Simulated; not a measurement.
# States layer by layer in Ir(211)

The density of states of Ir(211), projected onto the atoms of each layer (PBE-D3(BJ), 22 × 10 k-points in the plane). Symbols along the top name the layers, the dashed line is the Fermi level. The brightest or darkest 1 % of values share one colour.

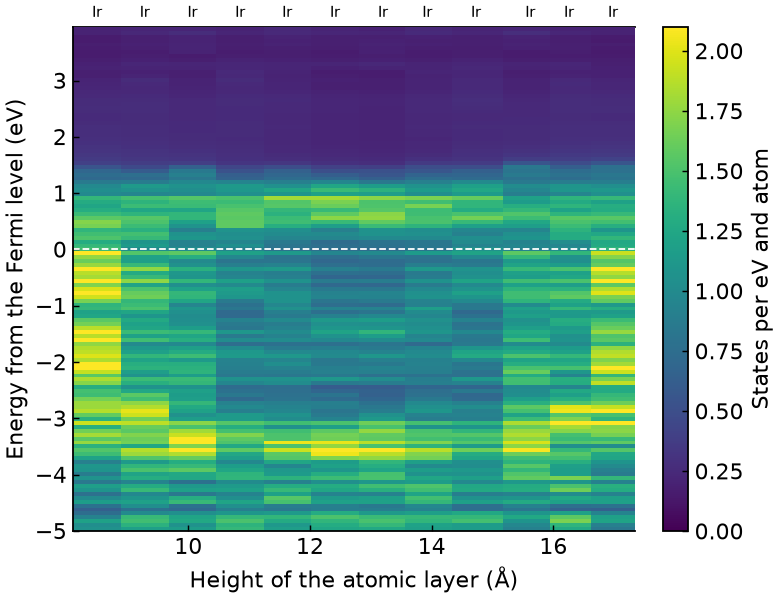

Within 1 eV of the Fermi level the lowest layer holds 1.65 states per eV and atom, the topmost 1.53 and the middle one 1.07. Near the lower face the layers keep the bulk's spacing, near the upper one they are relaxed. Spin–orbit coupling is left out.

Values given without a source come from calculations.

Cost of the run (SCF and DOS, PBE-D3(BJ), Ir, 12 atoms, k-mesh 22×10×1, cutoff 420 eV): 3.3 min of wall time on 4 threads of AMD EPYC 7R13 (Zen 3), shared host.
